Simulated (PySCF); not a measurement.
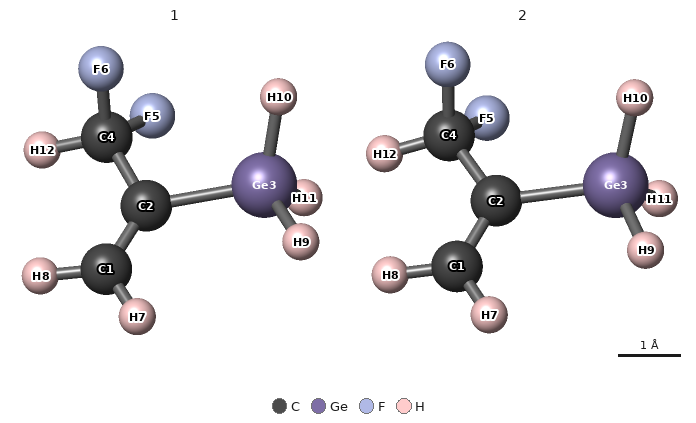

Two geometries of C3H6F2Ge, drawn at one scale. One is the start of a relaxation, the other its converged end. A ball-and-stick model, seen at a tilt.

The calculation used PBE0-D3(BJ)/def2-SVP geometry optimisation, gas phase in PySCF. 

Question: Which one is relaxed?

Answer: Structure 2 is the relaxed one. The start comes from GFN2-xTB. Its atoms were then displaced at random by about 0.01 Å. After 7 geometry steps the energy has fallen by 0.198 eV. The atom that moves furthest after the best rigid fit is F5 (0.26 Å). By element the largest moves are F 0.26 Å, H 0.18 Å, C 0.10 Å, Ge 0.08 Å. Near-neighbour distances that change, for instance: Ge3–H11 1.483 → 1.537 Å, C1–H7 1.059 → 1.094 Å, Ge3–H10 1.511 → 1.536 Å, C4–H12 1.125 → 1.105 Å. Among the angles between lasting bonds that change: Ge3–C2–C4 109.1° → 117.7°, C1–C2–C4 124.5° → 120.0°, C1–C2–Ge3 126.4° → 122.4°. Cost: 65 s on 1 thread of Arm Neoverse V1, with other jobs on the host.
